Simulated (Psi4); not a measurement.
## Single-point calculation of GaH$_{2}$OF

The run: single-point calculation of GaH$_{2}$OF, SMILES [OH][GaH][F]. Method and program: OMP2/cc-pVDZ, RHF (Psi4 1.11).

The run did not end well. The geometry comes from this level: PBE0-D4/def2-TZVP.

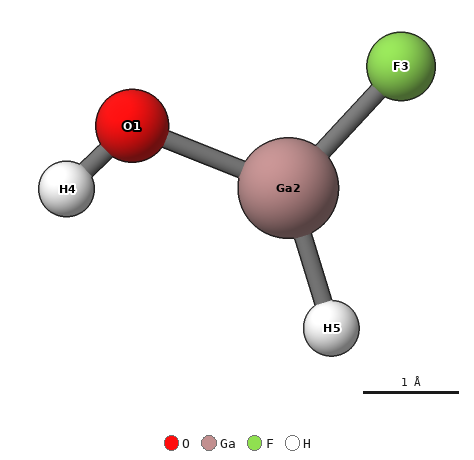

Figure 1. The input geometry (ball-and-stick view, seen on its broad side; atoms are numbered from 1 in the order of the input). Sticks mark near contacts.

The input (calc.dat):
```
memory 2.2 GB

molecule {
  0 1
  O     -1.130400    -0.588700    -0.283800
  Ga     0.383700     0.280500     0.015600
  F      0.438300     1.777800    -0.881200
  H     -1.210600    -1.420700     0.187200
  H      1.569000    -0.122600     0.920900
  symmetry c1
  no_reorient
  no_com
}

set puream true
set e_convergence 1e-09
set d_convergence 1e-08
set scf_type pk
set num_frozen_docc 11

e, wfn = energy("omp2/cc-pVDZ", return_wfn=True)
print_variables()
```

Machine: 1 thread of AMD EPYC (Zen 3), 192 GiB of memory available, shared host.

Run as:
```bash
psi4 -i calc.dat -o calc.out -n 1
```

What the program printed:
```
Psi4 1.11 release

   => Loading Basis Set <=

    Name: CC-PVDZ
    Role: ORBITAL
    Keyword: BASIS

         ---------------------------------------------------------
                                   SCF
                              RHF Reference
                        1 Threads,   2098 MiB Core
         ---------------------------------------------------------

  ==> Geometry <==

    Molecular point group: c1
    Full point group: C1

    Geometry (in Angstrom), charge = 0, multiplicity = 1:

       Center              X                  Y                   Z               Mass
    ------------   -----------------  -----------------  -----------------  -----------------
         O           -1.130400000000    -0.588700000000    -0.283800000000    15.994914619570
         GA           0.383700000000     0.280500000000     0.015600000000    68.925573500000
         F            0.438300000000     1.777800000000    -0.881200000000    18.998403162730
         H           -1.210600000000    -1.420700000000     0.187200000000     1.007825032230
         H            1.569000000000    -0.122600000000     0.920900000000     1.007825032230

  Running in c1 symmetry.

  Rotational constants: A =      0.61800  B =      0.16699  C =      0.13152 [cm^-1]
  Rotational constants: A =  18527.22606  B =   5006.21503  C =   3942.79600 [MHz]
  Nuclear repulsion =  198.339104248547613

  Charge       = 0
  Multiplicity = 1
  Electrons    = 50
  Nalpha       = 25
  Nbeta        = 25

  ==> Algorithm <==

  SCF Algorithm Type is PK.
  DIIS enabled.
  MOM disabled.
  Fractional occupation disabled.
  Guess Type is SAD.
  Energy threshold   = 1.00e-09
  Density threshold  = 1.00e-08
  Integral threshold = 1.00e-12

  ==> Primary Basis <==

  Basis Set: CC-PVDZ
    Blend: CC-PVDZ
    Number of shells: 29
    Number of basis functions: 65
    Number of Cartesian functions: 69
    Spherical Harmonics?: true
    Max angular momentum: 2

  ==> Integral Setup <==

  Using in-core PK algorithm.
   Calculation information:
      Number of atoms:                   5
      Number of AO shells:              29
      Number of primitives:            144
      Number of atomic orbitals:        69
      Number of basis functions:        65

      Integral cutoff                 1.00e-12
      Number of threads:                 1

  Performing in-core PK
  Using 4603170 doubles for integral storage.
  We computed 92425 shell quartets total.
  Whereas there are 94830 unique shell quartets.

  ==> DiskJK: Disk-Based J/K Matrices <==

    J tasked:                  Yes
    K tasked:                  Yes
    wK tasked:                  No
    Memory [MiB]:             1573
    Schwarz Cutoff:          1E-12

  Minimum eigenvalue in the overlap matrix is 2.8378997571E-02.
  Reciprocal condition number of the overlap matrix is 7.5694540125E-03.
    Using symmetric orthogonalization.

  ==> Pre-Iterations <==

  SCF Guess: Superposition of Atomic Densities via on-the-fly atomic UHF (no occupation information).

   -------------------------
    Irrep   Nso     Nmo
   -------------------------
     A         65      65
   -------------------------
    Total      65      65
   -------------------------

  ==> Iterations <==

                        Total Energy        Delta E     RMS |[F,P]|

   @RHF iter SAD: -2093.63200506356361   -2.09363e+03   0.00000e+00
   @RHF iter   1: -2098.27622005348621   -4.64421e+00   1.47407e-02 DIIS/ADIIS
   @RHF iter   2: -2098.73351381077737   -4.57294e-01   3.43639e-03 DIIS/ADIIS
   @RHF iter   3: -2098.75184488923242   -1.83311e-02   5.76760e-04 DIIS/ADIIS
   @RHF iter   4: -2098.75273445640596   -8.89567e-04   2.87955e-04 DIIS/ADIIS
   @RHF iter   5: -2098.75289075237060   -1.56296e-04   4.99246e-05 DIIS
   @RHF iter   6: -2098.75290148032309   -1.07280e-05   1.14467e-05 DIIS
   @RHF iter   7: -2098.75290228040330   -8.00080e-07   3.12470e-06 DIIS
   @RHF iter   8: -2098.75290232119323   -4.07899e-08   1.43305e-06 DIIS
   @RHF iter   9: -2098.75290232759062   -6.39739e-09   2.78083e-07 DIIS
   @RHF iter  10: -2098.75290232808629   -4.95675e-10   5.89485e-08 DIIS
   @RHF iter  11: -2098.75290232810949   -2.31921e-11   1.49484e-08 DIIS
   @RHF iter  12: -2098.75290232811676   -7.27596e-12   2.99409e-09 DIIS
  Energy and wave function converged.

  ==> Post-Iterations <==

    Orbital Energies [Eh]
    ---------------------

    Doubly Occupied:

       1A   -378.908163     2A    -48.253012     3A    -42.584090
       4A    -42.580657     5A    -42.580244     6A    -26.237295
       7A    -20.558476     8A     -6.461648     9A     -4.557874
      10A     -4.552552    11A     -4.551339    12A     -1.517883
      13A     -1.336095    14A     -1.260642    15A     -1.258094
      16A     -1.257051    17A     -1.252612    18A     -1.231431
      19A     -0.688982    20A     -0.626136    21A     -0.590028
      22A     -0.586939    23A     -0.556293    24A     -0.498919
      25A     -0.480408

    Virtual:

      26A      0.068723    27A      0.114763    28A      0.142221
      29A      0.215323    30A      0.244868    31A      0.319136
      32A      0.359262    33A      0.444930    34A      0.465895
      35A      0.490595    36A      0.539579    37A      0.588473
      38A      0.617756    39A      0.770043    40A      0.886455
      41A      1.034178    42A      1.301470    43A      1.338335
      44A      1.410074    45A      1.569151    46A      1.612130
      47A      1.612876    48A      1.655169    49A      1.699171
      50A      1.755913    51A      1.816280    52A      2.082345
      53A      2.201273    54A      2.457887    55A      2.610500
      56A      3.008651    57A      3.140145    58A      3.297888
      59A      3.323694    60A      4.043431    61A      4.049286
      62A      4.054574    63A      4.057912    64A      4.122246
      65A      4.150873

    Final Occupation by Irrep:
              A
    DOCC [    25 ]
    NA   [    25 ]
    NB   [    25 ]

  @RHF Final Energy: -2098.75290232811676

   => Energetics <=

    Nuclear Repulsion Energy =            198.3391042485476135
    One-Electron Energy =               -3324.2502849354414138
    Two-Electron Energy =                1027.1582783587771246
    Total Energy =                      -2098.7529023281167611

Computation Completed

Properties will be evaluated at   0.000000,   0.000000,   0.000000 [a0]

Properties computed using the SCF density matrix

 Multipole Moments:

 ------------------------------------------------------------------------------------
     Multipole            Electronic (a.u.)      Nuclear  (a.u.)        Total (a.u.)
 ------------------------------------------------------------------------------------

 L = 1.  Multiply by 2.5417464519 to convert [e a0] to [Debye]
 Dipole X            :        -13.0682391           13.5202345            0.4519955
 Dipole Y            :        -35.9557849           34.8518410           -1.1039439
 Dipole Z            :         17.2032032          -16.2695971            0.9336061
 Magnitude           :                                                    1.5147978

 ------------------------------------------------------------------------------------

	total time  =          8 seconds =       0.13 minutes
  Constructing Basis Sets for DFOCC...

   => Loading Basis Set <=

    Name: (CC-PVDZ AUX)
    Role: JKFIT
    Keyword: DF_BASIS_SCF

   => Loading Basis Set <=

    Name: (CC-PVDZ AUX)
    Role: RIFIT
    Keyword: DF_BASIS_CC

  Module DFOCC Options:
  ----------------------------------------------------------------------------
  ACTIVE                        => (empty)
  BASIS_RELATIVISTIC            => (empty)
  BENCH                         => (empty)
  CC_DIIS_MAX_VECS              => (empty)
  CC_DIIS_MIN_VECS              => (empty)
  CC_LAMBDA                     => (empty)
  CC_MAXITER                    => (empty)
  CC_TYPE                       => (empty)
  CHOLESKY                      => FALSE           !
  CHOLESKY_TOLERANCE            => (empty)
  CI_TYPE                       => (empty)
  COMPUT_S2                     => (empty)
  CUBEPROP_BASIS_FUNCTIONS      => (empty)
  CUBEPROP_FILEPATH             => (empty)
  CUBEPROP_ISOCONTOUR_THRESHOLD => (empty)
  CUBEPROP_ORBITALS             => (empty)
  CUBEPROP_TASKS                => (empty)
  CUBIC_BASIS_TOLERANCE         => (empty)
  CUBIC_BLOCK_MAX_POINTS        => (empty)
  CUBIC_GRID_OVERAGE            => (empty)
  CUBIC_GRID_SPACING            => (empty)
  CUTOFF                        => (empty)
  DDX                           => (empty)
  DEBUG                         => (empty)
  DERTYPE                       => (empty)
  DF_BASIS_CC                   => (empty)
  DIE_IF_NOT_CONVERGED          => (empty)
  DKH_ORDER                     => (empty)
  DOCC                          => (empty)
  DO_DIIS                       => (empty)
  DO_LEVEL_SHIFT                => (empty)
  DO_SCS                        => FALSE           !
  DO_SOS                        => FALSE           !
  E3_SCALE                      => (empty)
  EKT_IP                        => (empty)
  EXTERNAL_POTENTIAL_SYMMETRY   => (empty)
  E_CONVERGENCE                 => 1e-09           !
  FREEZE_CORE                   => (empty)
  FREEZE_CORE_POLICY            => (empty)
  FROZEN_DOCC                   => (empty)
  FROZEN_UOCC                   => (empty)
  HESS_TYPE                     => (empty)
  INTEGRAL_CUTOFF               => (empty)
  INTEGRAL_PACKAGE              => (empty)
  LEVEL_SHIFT                   => (empty)
  LINEQ_SOLVER                  => (empty)
  LITERAL_CFOUR                 => (empty)
  LS_THC_BASIS_TOLERANCE        => (empty)
  LS_THC_DF                     => (empty)
  LS_THC_PRUNING_SCHEME         => (empty)
  LS_THC_RADIAL_POINTS          => (empty)
  LS_THC_SPHERICAL_POINTS       => (empty)
  LS_THC_S_EPSILON              => (empty)
  LS_THC_WEIGHTS_TOLERANCE      => (empty)
  MAT_NUM_COLUMN_PRINT          => (empty)
  MAX_MOGRAD_CONVERGENCE        => (empty)
  MAX_RADIAL_MOMENT             => (empty)
  MBIS_D_CONVERGENCE            => (empty)
  MBIS_MAXITER                  => (empty)
  MBIS_PRUNING_SCHEME           => (empty)
  MBIS_RADIAL_POINTS            => (empty)
  MBIS_SPHERICAL_POINTS         => (empty)
  MOLDEN_WITH_VIRTUAL           => (empty)
  MOLDEN_WRITE                  => (empty)
  MO_DIIS_NUM_VECS              => (empty)
  MO_MAXITER                    => (empty)
  MO_STEP_MAX                   => (empty)
  MP2_AMP_TYPE                  => (empty)
  MP2_OS_SCALE                  => (empty)
  MP2_SOS_SCALE                 => (empty)
  MP2_SOS_SCALE2                => (empty)
  MP2_SS_SCALE                  => (empty)
  MP2_TYPE                      => (empty)
  MP_TYPE                       => (empty)
  NAT_ORBS                      => FALSE           !
  NUM_FROZEN_DOCC               => 11              !
  NUM_FROZEN_UOCC               => (empty)
  NUM_GPUS                      => (empty)
  OCC_ORBS_PRINT                => (empty)
  OEPROP                        => (empty)
  OO_SCALE                      => (empty)
  OPT_METHOD                    => (empty)
  ORBITAL_OPTIMIZER_PACKAGE     => (empty)
  ORB_OPT                       => TRUE            !
  ORB_RESP_SOLVER               => (empty)
  ORTH_TYPE                     => (empty)
  PARENT_SYMMETRY               => (empty)
  PCG_BETA_TYPE                 => (empty)
  PCG_CONVERGENCE               => (empty)
  PCG_MAXITER                   => (empty)
  PCM                           => (empty)
  PE                            => (empty)
  PPL_TYPE                      => (empty)
  PRINT                         => (empty)
  PRINT_NOONS                   => (empty)
  PROPERTIES                    => (empty)
  PROPERTIES_ORIGIN             => (empty)
  PUREAM                        => TRUE            !
  QCHF                          => (empty)
  QC_MODULE                     => (empty)
  RAS1                          => (empty)
  RAS2                          => (empty)
  RAS3                          => (empty)
  RAS4                          => (empty)
  READ_SCF_3INDEX               => (empty)
  REGULARIZATION                => (empty)
  REG_PARAM                     => (empty)
  RELATIVISTIC                  => (empty)
  REMP_A                        => (empty)
  RESTRICTED_DOCC               => (empty)
  RESTRICTED_UOCC               => (empty)
  RMS_MOGRAD_CONVERGENCE        => (empty)
  R_CONVERGENCE                 => (empty)
  SCF_TYPE                      => PK              !
  SCREENING                     => (empty)
  SCS_TYPE                      => (empty)
  SOCC                          => (empty)
  SOS_TYPE                      => (empty)
  TRIPLES_IABC_TYPE             => (empty)
  WFN                           => (empty)
  WFN_TYPE                      => DF-OMP2         !
  WRITER_FILE_LABEL             => (empty)
  ZORA_BASIS_TOLERANCE          => (empty)
  ZORA_NR_DEBUG                 => (empty)
  ZORA_PRUNING_SCHEME           => (empty)
  ZORA_RADIAL_POINTS            => (empty)
  ZORA_SPHERICAL_POINTS         => (empty)

	Warning: cc_lambda option is changed to TRUE
	For this residual convergence, default PCG convergence is:     1.00e-07
	For this energy convergence, default RMS orbital gradient is:     3.16e-07
	For this energy convergence, default MAX orbital gradient is:     2.00e-06

 ==============================================================================
 ==============================================================================
 ==============================================================================

                      DF-OMP2 (DF-OO-MP2)

 ==============================================================================
 ==============================================================================
 ==============================================================================

	MO Hessian type is changed to 'HF'
	MO spaces...

	 FC   OCC   VIR   FV
	----------------------
	 11   14    40    0
	Number of basis functions in the DF-HF basis: 357
	Number of basis functions in the DF-CC basis: 254

	Minimum required memory for amplitudes:      7.18 MB

	Computing DF-MP2 energy using SCF MOs (Canonical DF-MP2)...
	=======================================================================
	Nuclear Repulsion Energy (a.u.)    :   198.33910424854761
	DF-HF Energy (a.u.)                : -2098.75290232811676
	REF Energy (a.u.)                  : -2098.75290232811676
	DF-MP2 Correlation Energy (a.u.)   :    -0.46667529385492
	DF-MP2 Total Energy (a.u.)         : -2099.21957762197189
	=======================================================================

	Number of independent-pairs: 1154

 ==============================================================================
 ================ Performing DF-OMP2 iterations... ============================
 ==============================================================================
	            Minimizing DF-MP2-L Functional
	            ------------------------------
 Iter       E_total           DE           RMS MO Grad      MAX MO Grad      RMS T2
 ----    ---------------    ----------     -----------      -----------     ----------
	successfully fired up coupled DIIS...
   1     -2098.7497967444      4.69e-01       5.94e-04         6.67e-03        4.13e-05
   2     -2098.7500752219     -2.78e-04       1.76e-04         1.72e-03        7.78e-06
   3     -2098.7501064322     -3.12e-05       1.22e-04         1.29e-03        6.32e-07
   4     -2098.7501243139     -1.79e-05       1.06e-04         1.08e-03        2.62e-07
   5     -2098.7501626756     -3.84e-05       7.26e-05         9.02e-04        1.70e-07
   6     -2098.7501734490     -1.08e-05       6.60e-05         8.80e-04        5.44e-08
   7     -2098.7501865625     -1.31e-05       5.97e-05         8.51e-04        8.30e-08
   8     -2098.7501957309     -9.17e-06       5.72e-05         8.30e-04        6.12e-08
   9     -2098.7502084163     -1.27e-05       5.48e-05         8.01e-04        5.32e-08
  10     -2098.7502195043     -1.11e-05       5.33e-05         7.77e-04        4.87e-08
[... 80 lines of further cycles ...]
  91     -2098.7504938278     -7.42e-09       1.17e-06         2.22e-05        5.59e-10
  92     -2098.7504938373     -9.47e-09       1.14e-06         2.14e-05        5.76e-10
  93     -2098.7504938485     -1.13e-08       1.10e-06         2.06e-05        5.93e-10
  94     -2098.7504938620     -1.34e-08       1.06e-06         1.95e-05        5.92e-10
  95     -2098.7504938798     -1.79e-08       9.83e-07         1.81e-05        5.62e-10
  96     -2098.7504938922     -1.24e-08       9.38e-07         1.70e-05        5.14e-10
  97     -2098.7504938990     -6.79e-09       9.05e-07         1.64e-05        4.78e-10
  98     -2098.7504939075     -8.50e-09       8.57e-07         1.56e-05        4.41e-10
  99     -2098.7504939148     -7.29e-09       8.11e-07         1.49e-05        4.25e-10
 100     -2098.7504939189     -4.10e-09       7.79e-07         1.44e-05        4.00e-10

 ======================== DF-OMP2 IS NOT CONVERGED IN 100 ITERATIONS ==========

RuntimeError:
Fatal Error: DF-OCC iterations did not converge

Printing out the relevant lines from the Psithon --> Python processed input file:
    core.set_global_option("PUREAM", "true")
    core.set_global_option("E_CONVERGENCE", 1e-09)
    core.set_global_option("D_CONVERGENCE", 1e-08)
    core.set_global_option("SCF_TYPE", "pk")
    core.set_global_option("NUM_FROZEN_DOCC", 11)
--> e, wfn = energy("omp2/cc-pVDZ", return_wfn=True)
    print_variables()

!----------------------------------------------------------------------------------!
!                                                                                  !
! Fatal Error: DF-OCC iterations did not converge                                  !
!                                                                                  !
!----------------------------------------------------------------------------------!

    Psi4 run time: 0:00:47.39
```

What the run reported:

```csv
quantity,value
outcome,not converged
wall time,50 s
peak memory,0.41 GiB
```

The run did not converge: “Fatal Error: DF-OCC iterations did not converge” Its last values are not results.
